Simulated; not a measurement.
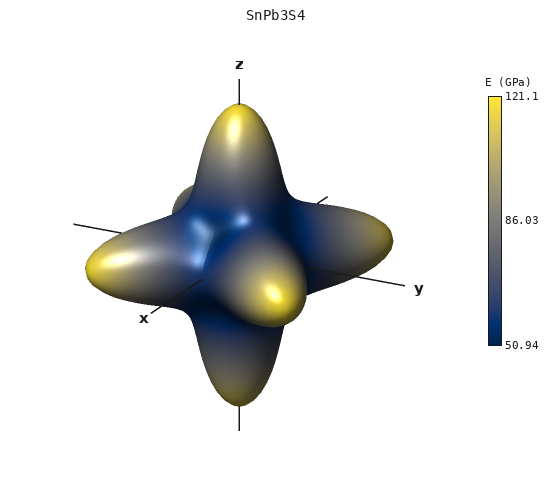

The plot gives the computed Young's modulus as a surface whose radius and colour give its value in each direction for SnPb₃S₄, space group P4/mmm (No. 123) (cell built by us, not taken from a database).

Starting cell:
```xyz
8
Lattice="4.2228 0.0000 0.0000 0.0000 4.2228 0.0000 0.0000 0.0000 11.9415" Properties=species:S:1:pos:R:3 pbc="T T T"
Sn    2.1114    2.1114    5.9707
Pb    0.0000    0.0000    3.0055
Pb    0.0000    0.0000    8.9360
Pb    2.1114    2.1114    0.0000
S     0.0000    0.0000    0.0000
S     2.1114    2.1114    3.0388
S     0.0000    0.0000    5.9707
S     2.1114    2.1114    8.9027
```

Calculation: elastic stress-strain coefficients at zero temperature from small strains of the given cell, Voigt order xx yy zz yz xz xy, Cartesian axes of the cell vectors; plane waves with PAW datasets, Γ-centred k mesh. Level: PBE, no spin polarisation.

- wave cutoff: 420 eV
- k mesh: 10×10×4
- occupations: Fermi–Dirac
- smearing width: 0.15 eV
- ions: relaxed
- strain amplitude: 0.005

Between which limits does E lie over all directions?

Over all directions E runs from 51 to 121 GPa, a ratio of 2.4.

What is E along the Cartesian axes and along their diagonal?

E is 60 GPa along x, 60 GPa along y and 121 GPa along z, and 63 GPa along the body diagonal x + y + z.

Keep in mind: cell is a saddle point at the zone centre; metal sensitive to the k mesh.

The PBE elastic-constant run behind this (8 atoms in its input) needed 10 min of wall time on 4 threads of Intel Xeon Platinum 8259CL (Skylake/Cascade Lake), with a peak memory of 1.6 GiB. The command was `dft run input.yaml --threads 4 --pin off --max-ram 8192MiB --backend cpu --events-out ev --progress --plain --runs-dir out`. The host was shared with other jobs. The program was a development build.
